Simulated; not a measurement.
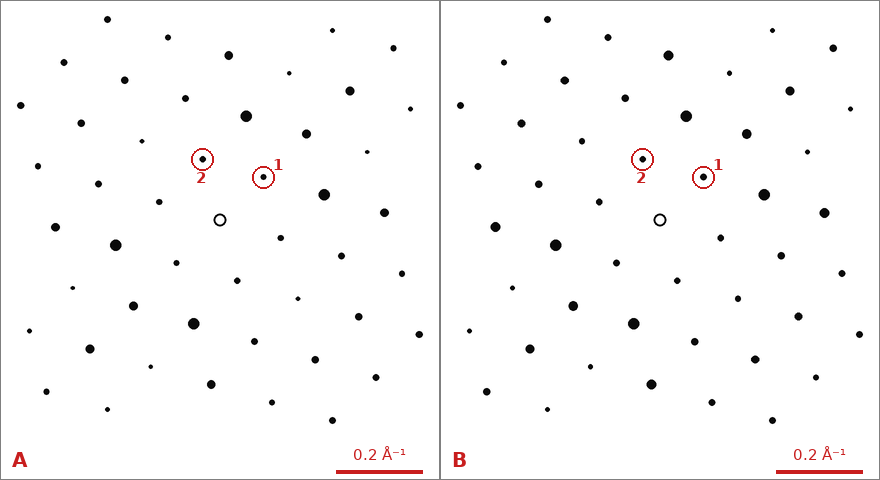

Kinematic electron diffraction patterns (300 kV, B = 0.5 Å², same scale) along [100] of the run's own cell, for the start and the end of one relaxation of Cs2ZrS2 with DFT, PAW plane waves, r2scan. k mesh 4×4×4. The start is a generated model structure, and the relaxation ends in the nearest stationary point of its symmetry, not necessarily the ground state. Spot 1 is 0 0 -1 and spot 2 is 0 1 0 in both.

Start structure:

```yaml
crystal:
  lattice:
    - [0.00000, 0.00000, 6.52377]
    - [7.71888, 0.00000, 0.00000]
    - [3.85944, 7.00842, -3.26188]
  atoms:
    - { symbol: Zr, position: [0.25000, 0.00000, 0.00000] }
    - { symbol: Zr, position: [0.75000, 0.00000, 0.00000] }
    - { symbol: S, position: [0.90470, 0.27320, 0.80940] }
    - { symbol: S, position: [0.09530, 0.72680, 0.19060] }
    - { symbol: S, position: [0.59530, 0.08260, 0.19060] }
    - { symbol: S, position: [0.40470, 0.91740, 0.80940] }
    - { symbol: Cs, position: [0.15040, 0.19240, 0.30080] }
    - { symbol: Cs, position: [0.84960, 0.80760, 0.69920] }
    - { symbol: Cs, position: [0.34960, 0.49320, 0.69920] }
    - { symbol: Cs, position: [0.65040, 0.50680, 0.30080] }
```

Which pattern belongs to the start structure, and which to the relaxed one?

Answer. B is the start: its cell gives d(1) = 7.008 Å, d(2) = 6.761 Å and an angle of 61.2°. The spot positions hardly differ, so the intensities decide: those computed from the start structure match B, and A is the relaxed structure.

Name reflections whose intensity changes strongly on relaxation.

Answer. 0 0 1 goes from 12 to 6.7 % of the strongest spot.

What did the relaxation do to the structure and the energy?

Answer. The cell was held fixed; with the mean shift removed, the atoms moved by up to 0.11 Å relative to the cell; the space group stayed Ibam (No. 72); the free energy fell by 6.3 meV an atom.

Cost: the run behind this (10 atoms in its input) took 6 min on 2 threads (processor not recorded). Launch command: `dft run input.yaml --threads 2 --pin off --max-ram 2560MiB --backend cpu --events-out ev --progress --plain --runs-dir out`. The program was a development build.
